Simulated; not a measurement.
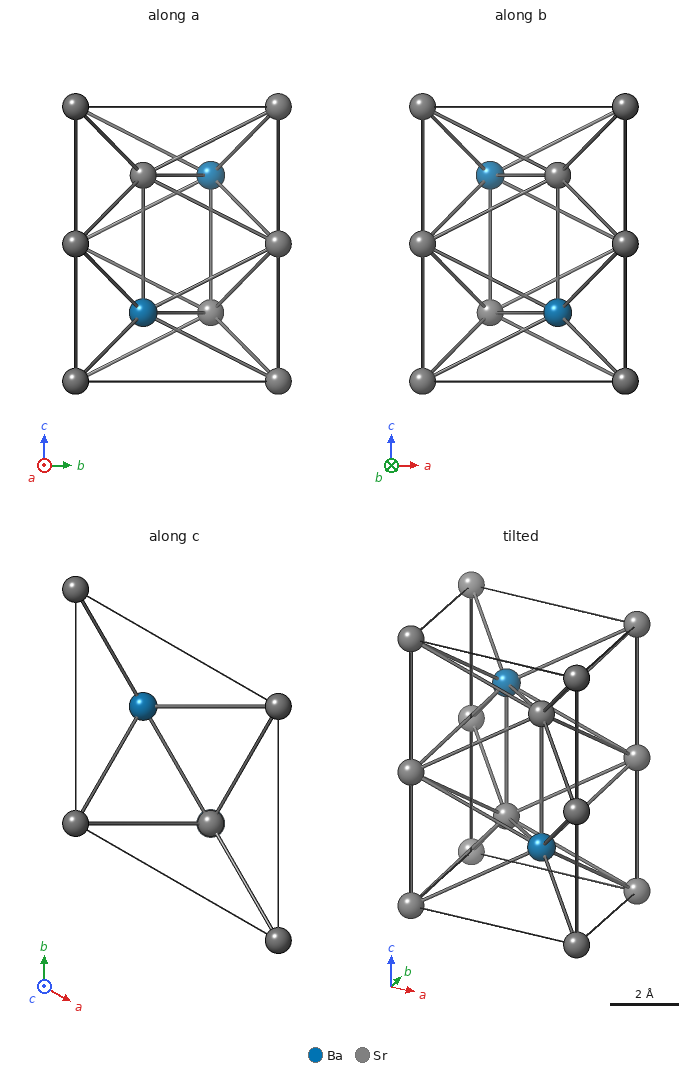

Drawn in the ball-and-stick manner and seen along the a axis, along the b axis, along the c axis and slightly off an axis. The wireframe shows the conventional unit cell.

Lattice parameters: a = 6.970 Å, b = 6.970 Å, c = 8.179 Å, α = 90.00°, β = 90.00°, γ = 120.00°. Put a along x and b in the xy plane.

**Set out the cell and atoms as a POSCAR file.**

```
Ba Sr
1.0
     6.970    0.000    0.000
    -3.485    6.037    0.000
     0.000    0.000    8.179
Ba Sr
2 4
Direct
  0.3333 0.6667 0.7500
  0.6667 0.3333 0.2500
  0.0000 0.0000 0.0000
  0.0000 0.0000 0.5000
  0.3333 0.6667 0.2500
  0.6667 0.3333 0.7500
```

Its origin is a random cell made by a generator, so it need not be a real form of the compound. Earlier steps of the study, as a rule a relaxation of our own, may have changed the cell and positions, so they can lie some per cent off the listed ones. It went into a calculation with the program.

Cost: the PBE single point with spin-orbit coupling behind this (6 atoms in its input) took 7.8 min of wall time on one thread of AMD EPYC 7B13 (Zen 3), with a peak memory of 1.9 GiB. The host was shared, and the program was a development build.
